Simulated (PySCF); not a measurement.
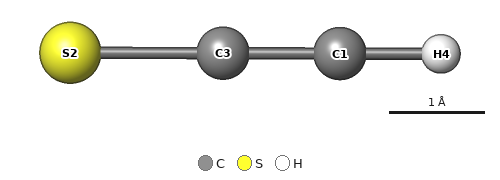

**Figure 1.** The starting structure (ball-and-stick view, seen on its broad side; atoms are numbered from 1 in the order of the input). Bond lengths as drawn: C–C 1.23 Å, C–H 1.06 Å and C–S 1.61 Å.

# Geometry relaxation of C2HS (charge +1)

C2HS, charge +1, multiplicity 3, computed with PBE0-D3(BJ)/def2-SVP geometry optimisation, gas phase (PySCF 2.14.0).

### Log
```
step   0  E = -474.14972761  max force = 0.069510
step   1  E = -474.15052564  max force = 0.009729
step   2  E = -474.15192476  max force = 0.007850
step   3  E = -474.15295905  max force = 0.001811
step   4  E = -474.15298691  max force = 0.000946
step   5  E = -474.15300576  max force = 0.000566
step   6  E = -474.15301261  max force = 0.000359
optimisation converged
```

### Trajectory as extended XYZ (Å, eV, eV/Å), 7 frames, from step=0 to step=6
```
4
Properties=species:S:1:pos:R:3:forces:R:3 step=0 energy=-12902.27127
C    -0.7337    0.8241   -0.3183   -0.3053   1.3916  -0.5163
S    -0.1659   -1.7831    0.6512   -0.2788   1.2935  -0.4828
C    -0.4874   -0.3066    0.1023    0.7768  -3.5744   1.3303
H    -0.9464    1.8006   -0.6815   -0.1926   0.8893  -0.3312
4
Properties=species:S:1:pos:R:3:forces:R:3 step=1 energy=-12902.29299
C    -0.8537    0.8088   -0.2208   -0.3350   0.4374   0.0077
S     0.1767   -1.7309    0.3694   -0.1094  -0.3526   0.2606
C    -0.5258   -0.3544    0.1498    0.5003  -0.0271  -0.3385
H    -1.1304    1.8118   -0.5445   -0.0560  -0.0577   0.0701
4
Properties=species:S:1:pos:R:3:forces:R:3 step=2 energy=-12902.33106
C    -0.8425    0.8177   -0.2335   -0.1621  -0.0227   0.1235
S     0.1568   -1.7504    0.3939   -0.2101   0.0523   0.1200
C    -0.4873   -0.3483    0.1195    0.4037  -0.0304  -0.2650
H    -1.1603    1.8163   -0.5260   -0.0315   0.0007   0.0215
4
Properties=species:S:1:pos:R:3:forces:R:3 step=3 energy=-12902.35920
C    -0.8230    0.8235   -0.2508   -0.0540  -0.0931   0.0851
S     0.1141   -1.7623    0.4314   -0.0340   0.0287   0.0082
C    -0.4168   -0.3379    0.0651    0.0623   0.0445  -0.0644
H    -1.2076    1.8120   -0.4919    0.0257   0.0200  -0.0289
4
Properties=species:S:1:pos:R:3:forces:R:3 step=4 energy=-12902.35996
C    -0.8240    0.8228   -0.2498   -0.0479  -0.0304   0.0487
S     0.1093   -1.7624    0.4351   -0.0037  -0.0034   0.0038
C    -0.4098   -0.3367    0.0599    0.0234   0.0280  -0.0294
H    -1.2087    1.8116   -0.4914    0.0282   0.0057  -0.0231
4
Properties=species:S:1:pos:R:3:forces:R:3 step=5 energy=-12902.36047
C    -0.8286    0.8217   -0.2461   -0.0291   0.0174   0.0110
S     0.1072   -1.7624    0.4369    0.0080  -0.0124   0.0009
C    -0.4077   -0.3362    0.0585    0.0037  -0.0022  -0.0010
H    -1.2042    1.8122   -0.4953    0.0175  -0.0027  -0.0109
4
Properties=species:S:1:pos:R:3:forces:R:3 step=6 energy=-12902.36066
C    -0.8325    0.8210   -0.2431   -0.0076   0.0185  -0.0045
S     0.1072   -1.7625    0.4373    0.0032  -0.0033  -0.0002
C    -0.4094   -0.3363    0.0600   -0.0001  -0.0128   0.0066
H    -1.1985    1.8131   -0.5002    0.0045  -0.0023  -0.0019
```

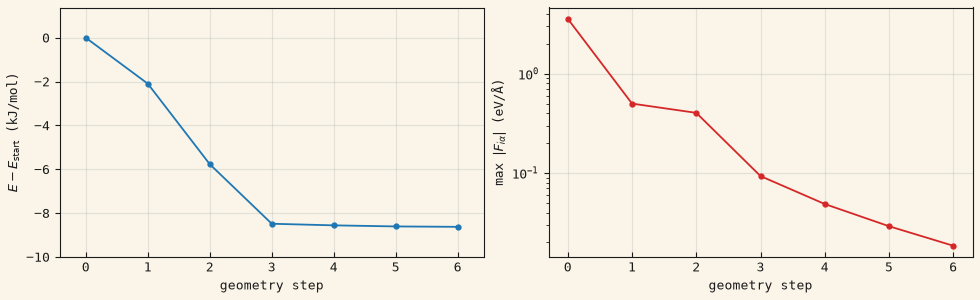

**Figure 2.** Progress of the relaxation, step by step (steps are counted from 0).

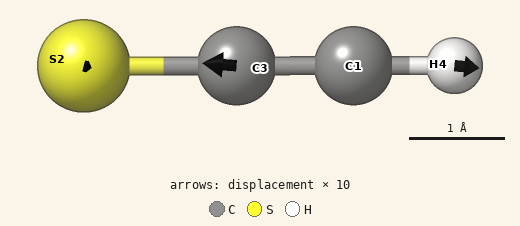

**Figure 3.** The starting structure with the displacements as black arrows, magnified 10 times (ball-and-stick view, seen at a tilt). The two geometries are laid on each other by the best rigid fit. After 6 geometry steps the energy has fallen by 8.62 kJ/mol. The largest force component goes from 3.6 to 0.018 eV/Å. The atom that moves furthest after the best rigid fit is C3 (0.036 Å). By element the largest moves are C 0.036 Å, H 0.027 Å, S 0.009 Å. Among the contacts that change: S2–C3 1.608 → 1.563 Å, C1–C3 1.231 → 1.269 Å, C1–H4 1.063 → 1.088 Å. (Atoms are counted from 1 in the order of the input.)

This output came from the following input.

### Input file
```
{"job": {"xc": "PBE0", "basis": "def2-SVP", "d3": "d3bj", "grid": 1, "kind": "geom"}, "charge": 1, "multiplicity": 3}
C     -0.733655     0.824102    -0.318328
S     -0.165926    -1.783061     0.651241
C     -0.487362    -0.306616     0.102313
H     -0.946386     1.800571    -0.681466
```

The first line tells a small driver script what to run in PySCF; the rest is the geometry in Å.

Launch command:
```bash
OMP_NUM_THREADS=1 python <driver script> task.json out
```

### Key numbers

```csv
quantity,value
outcome,converged
total energy,−474.153013 hartree
⟨S²⟩,2.065
point group,Cinfv
hardware,"1 CPU thread, shared host"
wall time,13 s
peak memory,0.47 GiB
```

Hardware used: one thread of Arm Neoverse N1. The machine was shared with other jobs.
